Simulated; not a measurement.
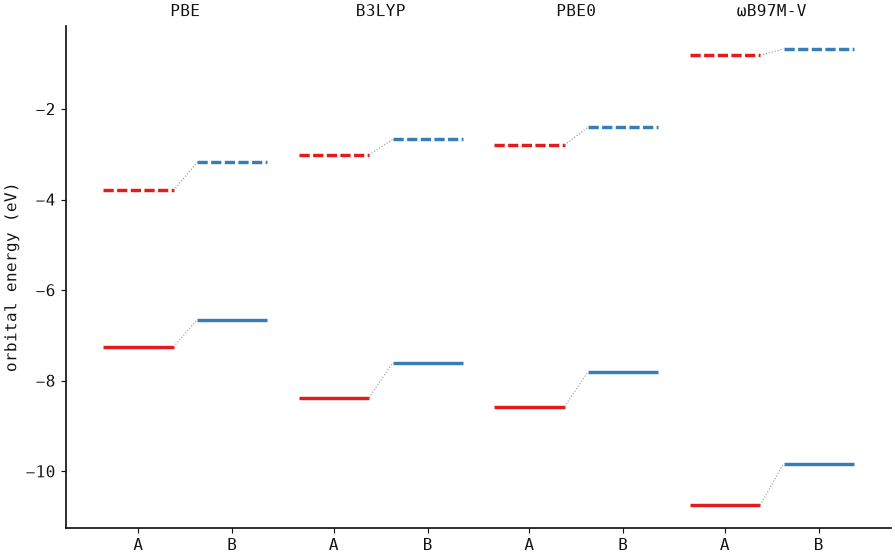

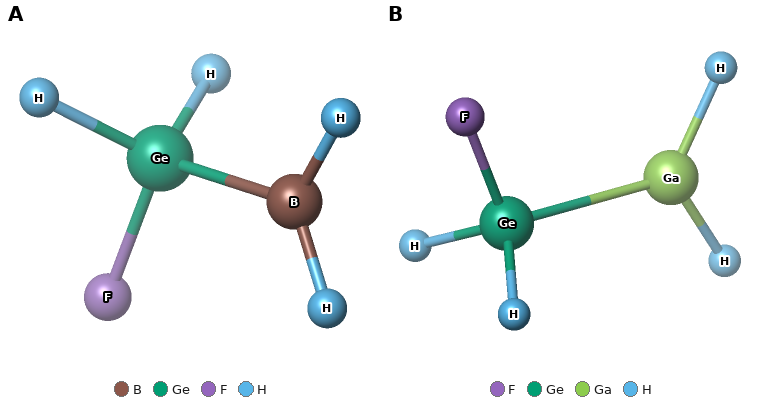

One change: A, BGeH₄F (SMILES [BH2][GeH2][F]), becomes B, GaGeH₄F (SMILES [F][GeH2][GaH2]). BH₂ on Ge is replaced by GaH₂. HOMO (solid) and LUMO (dashed) computed in def2-TZVPP at PBE0-D4/def2-TZVP geometries, both minima by their frequencies, gas phase.

Q: What does the change do to HOMO and LUMO?

A: PBE: the HOMO rises by 0.60 eV, the LUMO rises by 0.62 eV, and the separation goes from 3.45 to 3.47 eV. B3LYP: the HOMO rises by 0.76 eV, the LUMO rises by 0.34 eV, and the separation goes from 5.36 to 4.94 eV. PBE0: the HOMO rises by 0.77 eV, the LUMO rises by 0.39 eV, and the separation goes from 5.78 to 5.40 eV. ωB97M-V: the HOMO rises by 0.91 eV, the LUMO rises by 0.14 eV, and the separation goes from 9.93 to 9.16 eV.

Q: Do the functionals agree on the effect?

A: They agree on the direction for both levels; the HOMO shift lies between 0.60 and 0.91 eV and the LUMO shift between 0.14 and 0.62 eV, while the separations themselves differ by up to 6.5 eV between functionals.
